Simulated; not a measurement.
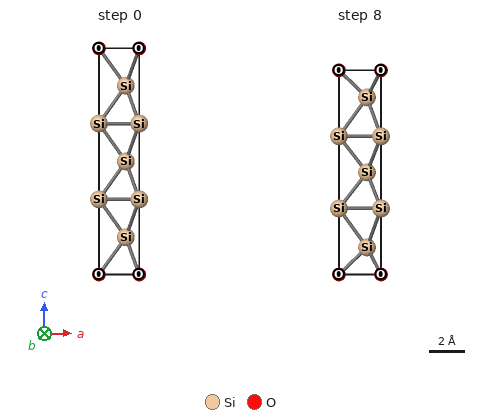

The structure of a crystal of Si$_{5}$O (a generated structure, set up in P-6m2) (coarse preliminary run) before (left) and after (right) a relaxation, at one scale.

Style: ball-and-stick. Shown: the cell of the calculation, along the b axis.

These are results of DFT PBE, scalar-relativistic, plane waves, PAW, not measurements.

Input
```yaml
crystal:
  lattice:
    - [2.6645594, 0.0, 0.0]
    - [-1.3322797, 2.30757613, 0.0]
    - [0.0, 0.0, 12.95173254]
  atoms:
    - { symbol: Si, position: [0.66666667, 0.33333333, 0.83533365] }
    - { symbol: Si, position: [0.0, 0.0, 0.66764224] }
    - { symbol: Si, position: [0.66666667, 0.33333333, 0.5] }
    - { symbol: Si, position: [0.0, 0.0, 0.33235776] }
    - { symbol: Si, position: [0.66666667, 0.33333333, 0.16466635] }
    - { symbol: O, position: [0.0, 0.0, 0.0], spin: 1.0 }
basis:
  ecutwfc: 420
kpoints:
  mp_grid: { grid: [6, 6, 2] }
hamiltonian:
  xc: pbe
scf:
  occupations: { method: gaussian, width: 0.1 }
  lower_state_search: "off"
output:
  forces: true
  stress: true
  eigenvalues: true
  populations: true
magnetization:
  spin_polarized: true
relax:
  adjacent_minimum: "off"
  f_tol: 0.04
  max_steps: 70
  cell: { stress_tol: 0.4 }
```

Command:
```bash
dft run input.yaml --threads 1 --pin off --max-ram 2560MiB --backend cpu --events-out ev --progress --plain --runs-dir out
```

**Describe what moved and what it gained.**

The largest moves relative to the cell, 0.37 Å, are those of Si1 and Si5. Si1 goes along +c. O stays in place. The volume changes by −1.6 %, with a = b 2.665 → 2.781 Å (+4.4 %), c 12.952 → 11.697 Å (−9.7 %). Among the contacts that change: Si1–Si5 4.265 → 3.103 Å, Si1–O6 2.630 → 2.233 Å, Si1–Si1 2.665 → 2.781 Å, Si1–Si2 2.662 → 2.748 Å. The space group stays P-6m2 (No. 187). Over 7 accepted moves (8 points after the start) the energy falls by 2.513 eV per cell of the calculation. Largest force component: 2.1 eV/Å at the start, 0.011 eV/Å at the end. The pressure goes from −1.12 to 0.06 GPa. At 1 point the geometry stayed and the basis and grid were re-selected for the new cell (energy shift of 6.0 meV per cell of the calculation at most each time). The program noted that the starting moments weren't kept.

Limits of the set-up: the k-point mesh may be coarse for a cell with partly filled bands.

The PBE cell relaxation behind this (6 atoms in its input) needed 1.9 min of wall time on one thread of Intel Xeon at 2.5 GHz (Skylake/Cascade Lake), with a peak memory of 0.35 GiB. The host was shared, so the time is rough. The program was a development build.
